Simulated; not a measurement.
**Cs3SnC3: one candidate of a structure search**

Aim: relax a trial structure of Cs3SnC3 and see where it ends.

Method: DFT PBE, scalar-relativistic, plane waves, PAW.

### 1 Starting point

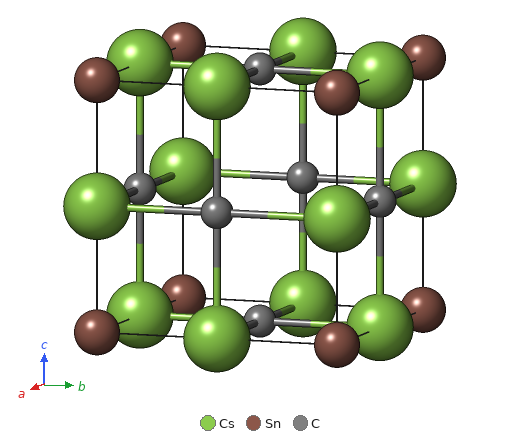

Start, viewed slightly off an axis; caesium green, tin brown, carbon grey. Atoms on the faces are drawn again on the opposite ones.

Coordinates:

```cif
data_structure
_symmetry_space_group_name_H-M 'P 1'
_symmetry_Int_Tables_number 1
_cell_length_a 6.4527
_cell_length_b 6.4527
_cell_length_c 6.4527
_cell_angle_alpha 90.000
_cell_angle_beta 90.000
_cell_angle_gamma 90.000
_cell_volume 268.68
loop_
_atom_site_label
_atom_site_type_symbol
_atom_site_fract_x
_atom_site_fract_y
_atom_site_fract_z
_atom_site_occupancy
Cs1 Cs 0.50000 0.00000 0.00000 1
Cs2 Cs 0.00000 0.50000 0.00000 1
Cs3 Cs 0.00000 0.00000 0.50000 1
Sn1 Sn 0.00000 0.00000 0.00000 1
C1 C 0.00000 0.50000 0.50000 1
C2 C 0.50000 0.00000 0.50000 1
C3 C 0.50000 0.50000 0.00000 1
```

Recipe of the guess: random cell by space group and Wyckoff sites (Pm-3m, No. 221). Lengths come from tabulated atomic sizes and are only a guess.

### 2 Probe: one point on a coarse mesh

input.yaml reads:

```yaml
crystal:
  lattice:
    - [6.45274434, 0.0, 0.0]
    - [0.0, 6.45274434, 0.0]
    - [0.0, 0.0, 6.45274434]
  atoms:
    - { symbol: Cs, position: [0.5, 0.0, 0.0] }
    - { symbol: Cs, position: [0.0, 0.5, 0.0] }
    - { symbol: Cs, position: [0.0, 0.0, 0.5] }
    - { symbol: Sn, position: [0.0, 0.0, 0.0] }
    - { symbol: C, position: [0.0, 0.5, 0.5] }
    - { symbol: C, position: [0.5, 0.0, 0.5] }
    - { symbol: C, position: [0.5, 0.5, 0.0] }
basis:
  ecutwfc: 420
kpoints:
  mp_grid: { grid: [4, 4, 4] }
hamiltonian:
  xc: pbe
scf:
  occupations: { method: gaussian, width: 0.1 }
  lower_state_search: "off"
output:
  forces: true
  stress: true
  eigenvalues: true
```

Launch:

```
> dft run input.yaml --threads 1 --pin off --max-ram 2048MiB --backend cpu --events-out ev --progress --plain --runs-dir out
```

Standard output, shortened:

```text
[...]
SCF converged after 9 iterations
Free energy (F): -23767.017744 eV
[...]
E sigma→0 (E₀):  -23766.942590 eV
Entropy (-TS):   -0.150309 eV (-21.473 meV/atom)
Fermi energy:    3.606212 eV
[...]
--- Forces (eV/Å), atoms counted from 1 ---
  atom   1  Cs     0.00000000    -0.00000000     0.00000000
  atom   2  Cs     0.00000000     0.00000000     0.00000000
  atom   3  Cs     0.00000000    -0.00000000     0.00000000
  atom   4  Sn    -0.00000000     0.00000000     0.00000000
  atom   5  C      0.00000000     0.00000000     0.00000000
  atom   6  C      0.00000000    -0.00000000    -0.00000000
  atom   7  C      0.00000000     0.00000000    -0.00000000
[...]
--- Stress (GPa, compression-positive) ---
        1.928422       0.000000       0.000000
        0.000000       1.928422      -0.000000
        0.000000       0.000000       1.928422
  P = ⅓ Tr σ = 1.9284 GPa (19.284 kbar)
--- Band table (eV; the first three rows and the last of 10) ---
[...]
```

It took 4.3 s on 1 thread of AMD EPYC 9R14 (Zen 4), shared host; peak memory 0.53 GiB.

From the probe: pressure 1.9 GPa, largest force 0.00 eV/Å, gap on this mesh none (metal). A guess like this is first relaxed loosely on the coarse mesh.

### 3 A loose first relaxation

Edit input.yaml of step 2 so:

```diff
@@ -26 +26,6 @@
   eigenvalues: true
+relax:
+  adjacent_minimum: "off"
+  f_tol: 0.04
+  max_steps: 70
+  cell: { stress_tol: 0.4 }
```

Launch:

```
> dft run input.yaml --threads 1 --pin off --max-ram 2048MiB --backend cpu --events-out ev --progress --plain --runs-dir out
```

Standard output:

```text
Warning: RAYON_NUM_THREADS=1 ignored (pool sized by the plan → 1); use --threads N
Engine: dft, x86_64-unknown-linux-gnu
Pseudopotentials: kind: paw
Pseudopotential: Cs, paw, valence charge 9, recommended cutoff 420 eV (normal), Cs.paw
Pseudopotential: Sn, paw, valence charge 14, recommended cutoff 420 eV (normal), Sn.paw
Pseudopotential: C, paw, valence charge 4, recommended cutoff 420 eV (normal), C.paw
Functional definition: PBE
  parameter kappa = 0.804
  parameter beta = 0.06672455060314922
  exchange = pbe_x(kappa = kappa, mu = beta*pi^2/3)
  correlation = pbe_c(beta = beta)
Crystal: 7 atoms, lattice volume = 268.679 Å³
Basis set: ecut = 420 eV, 5257 PW (Γ), exchange–correlation on 90×90×90 points (8 copies of the dense FFT grid, shifted against one another)
Bands: 34, of which v1, the nominal top of the filled ones, is band 27 counted from 1 (26 counted from 0)
Symmetry: 48 space group operations
Space group: Pm-3m (ITA 221), of the structure as read, at distance tolerance 6.5e-5 Å
k-points: 10 of 64
Non-local potential: Cs, projectors of the file, l = 0: 3, l = 1: 2, l = 2: 2, l = 3: 2
Non-local potential: Sn, projectors of the file, l = 0: 2, l = 1: 2, l = 2: 2, l = 3: 2
Non-local potential: C, projectors of the file, l = 0: 2, l = 1: 2, l = 2: 1
PAW form: soft (Blöchl's): semilocal exchange-correlation on the pseudo side does not see the compensation charge
PAW one-centre angular grid: Cs, 194 points (default); XC on 64 Gauss nodes
PAW one-centre angular grid: Sn, 590 points (default); XC on 64 Gauss nodes
PAW one-centre angular grid: C, 110 points (default); XC on 64 Gauss nodes
Initial density: superposition of atomic densities (neutral atoms: chi_scale 0, normalization atom), corrected by the library's trained network
Initial wavefunctions: pseudopotential atomic-orbital guess
Functional: x = pbe(κ = 0.804, μ = 0.2195149727645171), c = pbe(β = 0.06672455060314922)
SCF iter   1: F=—  HF=-23767.051072 eV  |F-HF|=—  |Δ(HF+E_count)|=         —  Δρ=1.17e-2  dr2=3.70e-1  ethr=1.77e-3  ⟨swp⟩=8.5  Hψ=1664  notcnv=0
preconditioner: auto → LDOS  [metal: Δε(μ)=0.021 eV  Ē_g=6.693 eV  σ=0.100 eV  W_gap=0.12  n_scr=32 (ndim 8)  ℏωp=13.8 eV  f_vac=0.090  D(μ)=27.13/eV (n_scr^D=364)  β→1.0]
SCF iter   2: F=—  HF=-23767.031559 eV  |F-HF|=—  |Δ(HF+E_count)|=   1.95e-2  Δρ=9.86e-3  dr2=1.61e-1  ethr=6.99e-4  ⟨swp⟩=2.0  Hψ=473  notcnv=0
SCF iter   3: F=—  HF=-23767.018052 eV  |F-HF|=—  |Δ(HF+E_count)|=   1.35e-2  Δρ=4.76e-4  dr2=1.63e-3  ethr=3.04e-4  ⟨swp⟩=1.0  Hψ=340  notcnv=0
SCF iter   4: F=—  HF=-23767.017854 eV  |F-HF|=—  |Δ(HF+E_count)|=   1.98e-4  Δρ=3.36e-4  dr2=6.02e-4  ethr=3.08e-6  ⟨swp⟩=2.0  Hψ=500  notcnv=0
SCF iter   5: F=—  HF=-23767.017833 eV  |F-HF|=—  |Δ(HF+E_count)|=   2.16e-5  Δρ=1.91e-4  dr2=2.18e-4  ethr=1.14e-6  ⟨swp⟩=1.9  Hψ=409  notcnv=0
SCF iter   6: F=—  HF=-23767.017817 eV  |F-HF|=—  |Δ(HF+E_count)|=   1.54e-5  Δρ=1.07e-4  dr2=7.94e-5  ethr=4.11e-7  ⟨swp⟩=2.4  Hψ=625  notcnv=0
SCF iter   7: F=—  HF=-23767.017745 eV  |F-HF|=—  |Δ(HF+E_count)|=   7.29e-5  Δρ=3.89e-5  dr2=5.36e-6  ethr=1.50e-7  ⟨swp⟩=2.0  Hψ=450  notcnv=0
SCF iter   8: F=—  HF=-23767.017744 eV  |F-HF|=—  |Δ(HF+E_count)|=   9.14e-7  Δρ=1.21e-5  dr2=7.07e-7  ethr=1.01e-8  ⟨swp⟩=2.0  Hψ=616  notcnv=0
SCF iter   9: F=-23767.017744 eV  HF=-23767.017744 eV  |F-HF|=1.33e-8  |Δ(HF+E_count)|=   3.58e-7  Δρ=1.94e-6  dr2=1.83e-8  ethr=1.89e-10  ⟨swp⟩=4.9  Hψ=1593  notcnv=0
SCF 1 converged in 9 iterations: F = -23767.017744 eV  dr2 = 1.83e-8
relax step   1: F+E_penalty+E_count = -23767.01774397 eV  Δ(F+E_penalty+E_count) = +0.000e0 eV  max|allowed force component| = 6.733e-30 eV/Å  Δτ_max = 0.0000 Å  P = +1.928 GPa  Ω = 268.679 Å³  (9 SCF iters, dr2 threshold 1.00e-7 eV, accepted)
Crystal: 7 atoms, lattice volume = 297.605 Å³
Basis set: ecut = 420 eV, 5743 PW (Γ), exchange–correlation on 90×90×90 points (8 copies of the dense FFT grid, shifted against one another)
Initial density: handed on by an earlier stage of this run
Initial wavefunctions: those handed on with the density
iter 1 solved again at ethr=2.52e-4 eV; its pass at ethr=3.10e-3 eV (dr2=1.34e-1 eV) is discarded
SCF iter   1: F=—  HF=-23767.243923 eV  |F-HF|=—  |Δ(HF+E_count)|=         —  Δρ=3.94e-3  dr2=1.52e-1  ethr=2.52e-4  ⟨swp⟩=1.0  Hψ=1792  notcnv=0
eigensolver tolerance schedule calibrated: the retry pair's looser diagonalisation under-reported the residual by θ = 0.12 (0.11/decade); ethr = c·dr2/N_el runs at the constant in force after the calibration composes with the one it found (an armed cap, an earlier calibration), c = 8.2e-2
preconditioner: auto → LDOS  [metal: Δε(μ)=0.013 eV  Ē_g=6.739 eV  σ=0.100 eV  W_gap=0.07  n_scr=32 (ndim 8)  ℏωp=13.1 eV  f_vac=0.120  D(μ)=33.54/eV (n_scr^D=460)  β→1.0]
SCF iter   2: F=—  HF=-23767.237912 eV  |F-HF|=—  |Δ(HF+E_count)|=   6.01e-3  Δρ=2.14e-3  dr2=8.35e-3  ethr=2.34e-4  ⟨swp⟩=1.0  Hψ=340  notcnv=0
SCF iter   3: F=—  HF=-23767.238191 eV  |F-HF|=—  |Δ(HF+E_count)|=   2.78e-4  Δρ=7.46e-4  dr2=1.90e-3  ethr=1.29e-5  ⟨swp⟩=2.1  Hψ=609  notcnv=0
SCF iter   4: F=—  HF=-23767.238217 eV  |F-HF|=—  |Δ(HF+E_count)|=   2.67e-5  Δρ=2.87e-4  dr2=6.53e-4  ethr=2.93e-6  ⟨swp⟩=1.0  Hψ=340  notcnv=0
SCF iter   5: F=—  HF=-23767.238192 eV  |F-HF|=—  |Δ(HF+E_count)|=   2.58e-5  Δρ=1.14e-4  dr2=8.67e-5  ethr=1.01e-6  ⟨swp⟩=1.9  Hψ=385  notcnv=0
SCF iter   6: F=—  HF=-23767.238187 eV  |F-HF|=—  |Δ(HF+E_count)|=   4.41e-6  Δρ=6.59e-5  dr2=2.90e-5  ethr=1.33e-7  ⟨swp⟩=2.4  Hψ=609  notcnv=0
SCF iter   7: F=—  HF=-23767.238185 eV  |F-HF|=—  |Δ(HF+E_count)|=   2.57e-6  Δρ=2.62e-5  dr2=4.80e-6  ethr=4.46e-8  ⟨swp⟩=2.1  Hψ=560  notcnv=0
SCF iter   8: F=-23767.238184 eV  HF=-23767.238184 eV  |F-HF|=8.16e-8  |Δ(HF+E_count)|=   3.58e-7  Δρ=8.48e-6  dr2=3.68e-7  ethr=1.08e-9  ⟨swp⟩=5.3  Hψ=1711  notcnv=0
SCF 2 converged in 8 iterations: F = -23767.238184 eV  dr2 = 3.68e-7
relax step   2: F+E_penalty+E_count = -23767.23818437 eV  Δ(F+E_penalty+E_count) = -2.204e-1 eV  max|allowed force component| = 2.280e-30 eV/Å  Δτ_max = 0.0000 Å  P = +0.712 GPa  Ω = 297.605 Å³  energy of the carried Pulay correction = -9.768e-3 eV  (8 SCF iters, dr2 threshold 7.00e-7 eV, accepted)
Crystal: 7 atoms, lattice volume = 317.579 Å³
Basis set: ecut = 420 eV, 6187 PW (Γ), exchange–correlation on 90×90×90 points (8 copies of the dense FFT grid, shifted against one another)
iter 1 solved again at ethr=5.25e-5 eV; its pass at ethr=3.10e-3 eV (dr2=2.78e-2 eV) is discarded
SCF iter   1: F=—  HF=-23767.283482 eV  |F-HF|=—  |Δ(HF+E_count)|=         —  Δρ=1.98e-3  dr2=3.31e-2  ethr=5.25e-5  ⟨swp⟩=2.1  Hψ=1945  notcnv=0
preconditioner: auto → LDOS  [metal: Δε(μ)=0.010 eV  Ē_g=6.643 eV  σ=0.100 eV  W_gap=0.06  n_scr=32 (ndim 8)  ℏωp=12.7 eV  f_vac=0.129  D(μ)=34.66/eV (n_scr^D=460)  β→1.0]
SCF iter   2: F=—  HF=-23767.282761 eV  |F-HF|=—  |Δ(HF+E_count)|=   7.21e-4  Δρ=1.49e-3  dr2=5.07e-3  ethr=5.25e-5  ⟨swp⟩=2.0  Hψ=557  notcnv=0
SCF iter   3: F=—  HF=-23767.282517 eV  |F-HF|=—  |Δ(HF+E_count)|=   2.44e-4  Δρ=2.66e-4  dr2=3.62e-4  ethr=9.57e-6  ⟨swp⟩=1.9  Hψ=563  notcnv=0
SCF iter   4: F=—  HF=-23767.282476 eV  |F-HF|=—  |Δ(HF+E_count)|=   4.02e-5  Δρ=1.04e-4  dr2=6.58e-5  ethr=6.83e-7  ⟨swp⟩=1.6  Hψ=346  notcnv=0
SCF iter   5: F=—  HF=-23767.282505 eV  |F-HF|=—  |Δ(HF+E_count)|=   2.90e-5  Δρ=2.29e-5  dr2=4.05e-6  ethr=1.24e-7  ⟨swp⟩=2.4  Hψ=480  notcnv=0
SCF iter   6: F=—  HF=-23767.282509 eV  |F-HF|=—  |Δ(HF+E_count)|=   3.64e-6  Δρ=1.70e-5  dr2=1.71e-6  ethr=1.32e-9  ⟨swp⟩=7.5  Hψ=1656  notcnv=0
SCF iter   7: F=-23767.282509 eV  HF=-23767.282509 eV  |F-HF|=1.28e-8  |Δ(HF+E_count)|=   7.82e-8  Δρ=3.35e-6  dr2=4.94e-8  ethr=1.32e-9  ⟨swp⟩=2.9  Hψ=1294  notcnv=0
SCF 3 converged in 7 iterations: F = -23767.282509 eV  dr2 = 4.94e-8
relax step   3: F+E_penalty+E_count = -23767.28250923 eV  Δ(F+E_penalty+E_count) = -4.432e-2 eV  max|allowed force component| = 2.108e-30 eV/Å  Δτ_max = 0.0000 Å  P = +0.126 GPa  Ω = 317.579 Å³  energy of the carried Pulay correction = -1.595e-2 eV  (7 SCF iters, dr2 threshold 7.00e-7 eV, accepted)
Basis set: ecut = 420 eV, 6187 PW (Γ), exchange–correlation on 96×96×96 points (8 copies of the dense FFT grid, shifted against one another)
Initial wavefunctions: pseudopotential atomic-orbital guess (no wavefunctions were taken with the density)
iter 1 solved again at ethr=2.57e-5 eV; its pass at ethr=3.10e-3 eV (dr2=1.36e-2 eV) is discarded
SCF iter   1: F=—  HF=-23767.314008 eV  |F-HF|=—  |Δ(HF+E_count)|=         —  Δρ=4.71e-4  dr2=1.01e-3  ethr=2.57e-5  ⟨swp⟩=2.0  Hψ=2194  notcnv=0
eigensolver tolerance schedule: the retry pair's looser diagonalisation over-reported the residual by 12.42 of it (diagonalisation noise at 0.12 of the residual, at the tolerance the schedule requests for it); recorded, not acted on — ethr = c·dr2/N_el stays at c = 1.0e-1
preconditioner: auto → LDOS  [metal: Δε(μ)=0.014 eV  Ē_g=6.637 eV  σ=0.100 eV  W_gap=0.08  n_scr=32 (ndim 8)  ℏωp=12.7 eV  f_vac=0.125  D(μ)=33.89/eV (n_scr^D=460)  β→1.0]
SCF iter   2: F=—  HF=-23767.314352 eV  |F-HF|=—  |Δ(HF+E_count)|=   3.44e-4  Δρ=5.04e-5  dr2=1.12e-5  ethr=1.92e-6  ⟨swp⟩=2.5  Hψ=529  notcnv=0
SCF iter   3: F=—  HF=-23767.314436 eV  |F-HF|=—  |Δ(HF+E_count)|=   8.46e-5  Δρ=2.69e-5  dr2=4.70e-6  ethr=2.11e-8  ⟨swp⟩=2.4  Hψ=599  notcnv=0
SCF iter   4: F=—  HF=-23767.314398 eV  |F-HF|=—  |Δ(HF+E_count)|=   3.85e-5  Δρ=2.17e-5  dr2=2.69e-6  ethr=8.86e-9  ⟨swp⟩=1.0  Hψ=340  notcnv=0
SCF iter   5: F=—  HF=-23767.314398 eV  |F-HF|=—  |Δ(HF+E_count)|=   8.46e-8  Δρ=1.42e-5  dr2=5.84e-7  ethr=5.08e-9  ⟨swp⟩=2.1  Hψ=403  notcnv=0
SCF iter   6: F=—  HF=-23767.314398 eV  |F-HF|=—  |Δ(HF+E_count)|=   6.07e-8  Δρ=2.32e-6  dr2=3.35e-8  ethr=1.10e-9  ⟨swp⟩=2.3  Hψ=494  notcnv=0
SCF iter   7: F=-23767.314398 eV  HF=-23767.314398 eV  |F-HF|=1.56e-9  |Δ(HF+E_count)|=   5.59e-9  Δρ=1.23e-6  dr2=3.67e-9  ethr=8.45e-12  ⟨swp⟩=7.5  Hψ=1618  notcnv=0
SCF 4 converged in 7 iterations: F = -23767.314398 eV  dr2 = 3.67e-9
relax step   4: F+E_penalty+E_count = -23767.31439760 eV  Δ(F+E_penalty+E_count) = -3.189e-2 eV  max|allowed force component| = 2.583e-30 eV/Å  Δτ_max = 0.0000 Å  P = +0.239 GPa  Ω = 317.579 Å³  stress off target by 2.39e-1 GPa  SCF on the basis re-selected at this cell (its energy is not comparable with the rows above)  (7 SCF iters)
basis re-selected at this cell: Δ(F+E_penalty+E_count) = -3.189e-2 eV, ΔP = +0.113 GPa vs the last step (what re-selecting the basis moved, of the pressure what is left beyond the Pulay correction that the steps carried, after the strain that the cell walked since its last selection, with what the two solves' SCF thresholds leave and, on support functions, any second-order correction that the steps lacked; it is no measure of the basis error at this ecutwfc). The dense FFT grid was sized anew with the basis: this SCF ran on 48×48×48 points, the steps before it on 45×45×45, so part of this shift can come from that change (see relax.cell in the input reference). This SCF's stress stands 2.39e-1 GPa from its target on what of the cell is left free (relax.cell.stress_tol is 4.00e-1 GPa) and its largest allowed force component is 2.58e-30 eV/Å (relax.f_tol is 4.00e-2 eV/Å): within both
SCF converged after 7 iterations
Free energy (F): -23767.314398 eV
Harris-Foulkes:  -23767.314398 eV  (|F-HF|=1.56e-9)
Internal energy: -23767.144517 eV  (E = F + TS)
E sigma→0 (E₀):  -23767.229457 eV
Entropy (-TS):   -0.169881 eV (-24.269 meV/atom)
Fermi energy:    2.461270 eV
--- Per-component energies (eV) ---
  E_band       = -433.454549
  E_kinetic    = 838.703769
  E_local      = -3171.365773  (includes V_loc(G=0)·N_el)
  E_nonlocal   = 144.223808
  E_hartree    = 1406.718574
  E_xc         = -1033.423947
  E_vxc        = -631.626704  (∫ρ·V_xc dr)
  E_paw        = -19626.456356  (= ΣΔE_a)
  E_vpaw       = -426.827955  (= ΣTr[D̂ρ^β])
  E_aug_tail   = 0.000001  (compensation charges beyond the density's cutoff)
  E_ewald      = -2325.544593
  E_smearing   = -0.169881  (= −TS)
  E_closure    = 0.000000  (closes the sum)
  Σ components = -23767.314398   (vs F -23767.314398, Δ=0.00e0)
--- Forces (eV/Å), atoms counted from 1 ---
  atom   1  Cs     0.00000000    -0.00000000     0.00000000
  atom   2  Cs    -0.00000000     0.00000000     0.00000000
  atom   3  Cs     0.00000000    -0.00000000    -0.00000000
  atom   4  Sn     0.00000000     0.00000000    -0.00000000
  atom   5  C      0.00000000     0.00000000    -0.00000000
  atom   6  C      0.00000000     0.00000000     0.00000000
  atom   7  C      0.00000000     0.00000000     0.00000000
  max |Σ_I F_I| component: 5.19e-30 eV/Å
--- Stress (GPa, compression-positive) ---
        0.239126      -0.000000       0.000000
       -0.000000       0.239126      -0.000000
        0.000000      -0.000000       0.239126
  P = ⅓ Tr σ = 0.2391 GPa (2.391 kbar)
--- Band table (eV; the first three rows and the last of 10) ---
  k-point 0: bands = ["-19.2864", "-19.2864", "-19.1820", "-19.1820", "-19.1820", "-19.1182", "-18.9815", "-18.9815", "-6.4223", "-6.4223", "-6.4223", "-5.8794", "-5.8794", "-5.8794", "-5.8610", "-5.8610", "-5.8610", "-5.8280", "-5.7504", "-5.7504", "-4.6029", "2.4776", "2.4776", "2.4776", "2.7702", "2.7702", "2.7702", "2.8105", "2.8105", "2.8105", "3.4359", "3.4359", "3.4359", "5.2647"]
  k-point 1: bands = ["-19.2864", "-19.2666", "-19.1820", "-19.1820", "-19.1820", "-19.1108", "-19.0102", "-18.9814", "-6.5532", "-6.4048", "-6.4048", "-6.2499", "-6.2069", "-5.8919", "-5.8919", "-5.8670", "-5.8670", "-5.7755", "-5.3956", "-5.3604", "-4.2273", "2.3100", "2.4737", "2.4737", "2.4874", "2.5586", "2.6694", "2.7372", "2.7372", "2.7798", "2.7798", "3.3006", "3.3006", "5.3328"]
  k-point 2: bands = ["-19.2863", "-19.2442", "-19.1820", "-19.1820", "-19.1820", "-19.0872", "-19.0577", "-18.9813", "-6.6531", "-6.4250", "-6.3860", "-6.3860", "-6.3521", "-5.9107", "-5.9107", "-5.8682", "-5.8682", "-5.7747", "-5.1895", "-5.1500", "-3.8640", "1.8659", "2.0991", "2.2273", "2.4685", "2.4685", "2.5823", "2.7018", "2.7018", "2.7529", "2.7529", "3.2008", "3.2008", "5.4117"]
  k-point 9: bands = ["-19.2008", "-19.2008", "-19.1821", "-19.1821", "-19.1821", "-19.0867", "-19.0867", "-19.0867", "-7.3213", "-6.6539", "-6.6539", "-6.6539", "-6.0598", "-6.0598", "-5.7350", "-5.7350", "-5.7350", "-4.9382", "-4.9382", "-4.9382", "-2.8573", "1.3528", "1.3528", "1.3528", "1.8892", "2.2371", "2.2371", "2.2371", "2.3014", "2.3014", "2.3014", "2.8156", "2.8156", "7.3263"]
--- Relaxed structure (3 steps of the walk, 3 accepted, 1 SCFs on fresh bases) ---
  F+E_penalty+E_count = -23767.31439760 eV   max|allowed force component| = 2.583e-30 eV/Å   (the final SCF, on the basis selected at the relaxed cell)
  cell:  # Å, volume = 317.5787 Å³
    - [6.8226087767931665, 9.72594621915554e-33, -1.0271626370065257e-33]
    - [5.617295671129439e-33, 6.8226087767931665, 2.5679065925163143e-34]
    - [-2.0543252740130515e-33, -2.5679065925163143e-34, 6.822608776793168]
  atoms:
    - { symbol: Cs, position: [0.5, -5.131708243377016e-49, -1.625040943736055e-48] }
    - { symbol: Cs, position: [-7.731773753354704e-47, 0.5, -6.139340539081773e-48] }
    - { symbol: Cs, position: [-6.51726946908881e-47, 2.310337815403694e-47, 0.49999999999999994] }
    - { symbol: Sn, position: [-5.141871439940498e-46, -2.90843541264605e-48, 7.432668276762129e-48] }
    - { symbol: C, position: [6.940635399167414e-47, 0.5, 0.49999999999999994] }
    - { symbol: C, position: [0.5, 7.387521658694829e-48, 0.49999999999999994] }
    - { symbol: C, position: [0.5, 0.5, -1.6143498848956862e-48] }
```

Wall time 18 s (1 thread of AMD EPYC 9R14 (Zen 4), shared host); peak memory 0.58 GiB.

Step by step:

```csv
step,energy from step 1 (eV/cell),largest force component (eV/Å),pressure (GPa),volume (Å³)
1,0.0000,0.0000,1.93,268.68
2,-0.2204,0.0000,0.71,297.61
3,-0.2648,0.0000,0.13,317.58
4,-0.2967,0.0000,0.24,317.58
```

Step 1 is the start. Step 4 repeats the geometry before it on a plane-wave basis chosen anew for that cell, so its energy need not be comparable with the rows above.

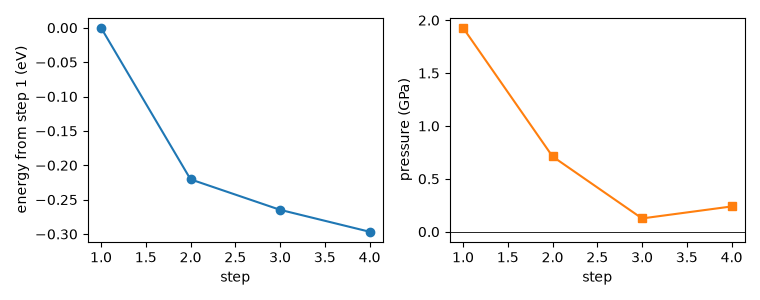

Energy and pressure along the relaxation.

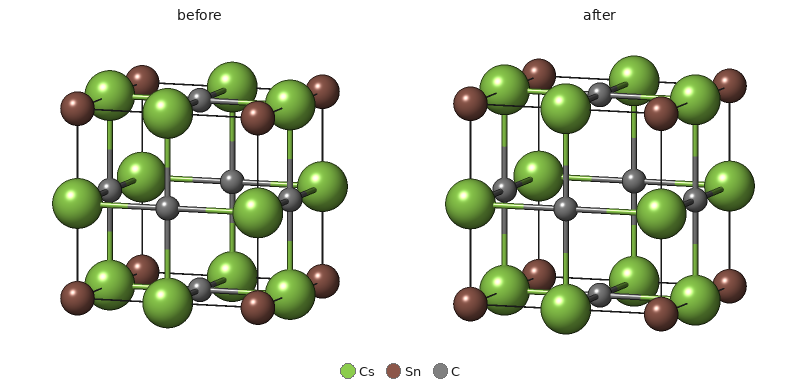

The structure before (left) and after (right) the relaxation, drawn at the same scale.

|  | before | after | change |
| --- | --- | --- | --- |
| a (Å) | 6.453 | 6.823 | +5.7 % |
| b (Å) | 6.453 | 6.823 | +5.7 % |
| c (Å) | 6.453 | 6.823 | +5.7 % |
| volume (Å³/atom) | 38.38 | 45.37 | +18.2 % |
| shortest distance (Å) | 3.226 | 3.411 | +5.7 % |
| space group (0.01 Å) | Pm-3m | Pm-3m | same |

The run keeps the 48 symmetry operations of the start, so it could not have lowered the symmetry.

[end of part 1 of 2]
